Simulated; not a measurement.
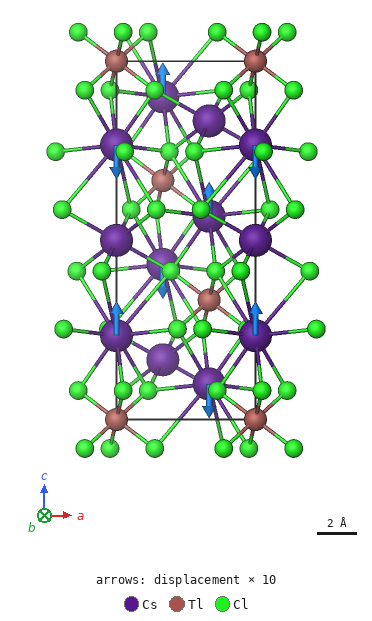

This is a relaxation of crystalline Cs3TlCl6 (built on the Na3YCl6-148 type type). The starting structure is drawn; blue arrows show the displacements (the part carried along by the change of the cell is left out), magnified 10 times.

Style: ball-and-stick. Shown: the conventional cell (3 times the calculation's cell), along the b axis. Lengths and directions refer to the drawn axes.

All numbers below come from DFT, r2SCAN+rVV10, plane waves, PAW.

Input file:
```yaml
crystal:
  lattice:
    - [4.1606752415, 2.4021669707, 6.197441513]
    - [-4.1606752415, 2.4021669707, 6.197441513]
    - [0.0, -4.8043339413, 6.197441513]
  atoms:
    - { symbol: Cs, position: [0.7661008343, 0.7661008343, 0.7661008343] }
    - { symbol: Cs, position: [0.5, 0.5, 0.5] }
    - { symbol: Cs, position: [0.2338991657, 0.2338991657, 0.2338991657] }
    - { symbol: Tl, position: [0.0, 0.0, 0.0] }
    - { symbol: Cl, position: [0.1945150301, 0.6909882431, 0.871931355] }
    - { symbol: Cl, position: [0.871931355, 0.1945150301, 0.6909882431] }
    - { symbol: Cl, position: [0.6909882431, 0.871931355, 0.1945150301] }
    - { symbol: Cl, position: [0.3090117569, 0.128068645, 0.8054849699] }
    - { symbol: Cl, position: [0.128068645, 0.8054849699, 0.3090117569] }
    - { symbol: Cl, position: [0.8054849699, 0.3090117569, 0.128068645] }
kpoints:
  mp_grid: { grid: [4, 4, 4] }
hamiltonian:
  xc: r2scan
  dispersion: rvv10
scf:
  occupations: { method: fermi_dirac, width: 0.03 }
relax:
  f_tol: 0.01
  cell: {}
  max_steps: 120
```

Launched with:
```bash
dft run input.yaml --threads 4 --pin off --max-ram 4608MiB --backend cpu --events-out ev --progress --plain --runs-dir out
```

Q: What did the optimiser do to the structure, and how much energy did it gain?

A: The largest moves relative to the cell, 0.18 Å, are those of Cs1 and Cs3. Cs3 goes along +c. Largest moves by element: Cs 0.18 Å, Cl 0.03 Å. Tl stays in place. Cell: a = b 8.321 → 8.375 Å (+0.6 %), c 18.592 → 18.031 Å (−3.0 %). Volume −1.8 %. Among the contacts that change: Cs1–Cl5 4.445 → 4.258 Å, Cs1–Cl5 (another image) 3.550 → 3.618 Å, Cs2–Cl10 3.326 → 3.302 Å, Cs1–Cl10 3.451 → 3.470 Å. Bond angles that change, for instance: Cl5–Cs3–Cl9 132.4° → 128.4°, Cl5–Cs3–Cl8 76.3° → 73.2°, Cl5–Cs3–Cl10 78.6° → 76.2°. The space group stays R-3 (No. 148). After 3 accepted moves (4 points after the start) the energy has fallen by 2.4 meV per atom. Largest force component: 0.1 eV/Å at the start, 0.008 eV/Å at the end. Pressure: 0.07 GPa at the start and 0.01 GPa at the end. The SCF was repeated once at an unchanged geometry on a basis and grid sized afresh for the cell, which shifted the energy by less than 0.05 meV per atom at most. The run took 4.7 min on 4 threads of Intel(R) Xeon(R) Processor @ 2.50GHz (Skylake/Cascade Lake) (shared host), peak memory 2.1 GiB.
